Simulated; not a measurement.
# Bridging oxygens in 58ZnO–42GeO₂ (mol %) glass

A 58ZnO–42GeO₂ (mol %) glass at 4.52 g/cm³. 104 atoms were melted at 4000 K with the pair potential of Pedone and co-workers (2006) and cooled to 300 K at 200 K/ps. After that the atoms were relaxed with LDA in the fixed cell. At this density LDA finds a pressure of −3.3 GPa: the cell would rather shrink.

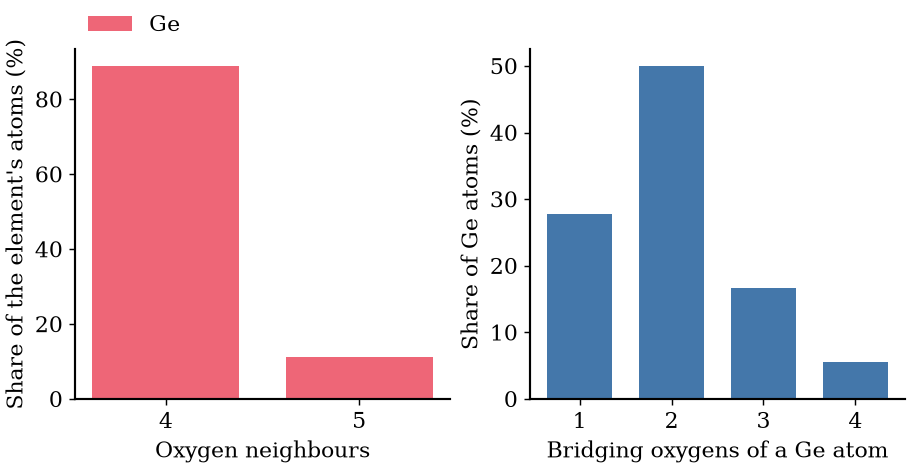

Of the 18 Ge atoms 16 have four oxygen neighbours and 2 have five. Bonds to Zn aren't counted here. An oxygen bridges where it is bound to two or more Ge atoms: 18 of the 61 oxygens do, 38 hang on one such atom and 5 on none. On average a Ge atom has 2.00 bridging oxygens. Of the 17 pairs of neighbouring units (each a Ge atom with its oxygens), 16 share a corner and 1 an edge.

Values given without a source come from calculations.

Run time: 4.6 min on 4 threads of Intel Xeon Platinum 8375C at 2.90GHz (Ice Lake), shared host (relaxation of atoms, LDA, Zn25Ge18O61, 104 atoms, k-mesh 1×1×1, cutoff 420 eV).
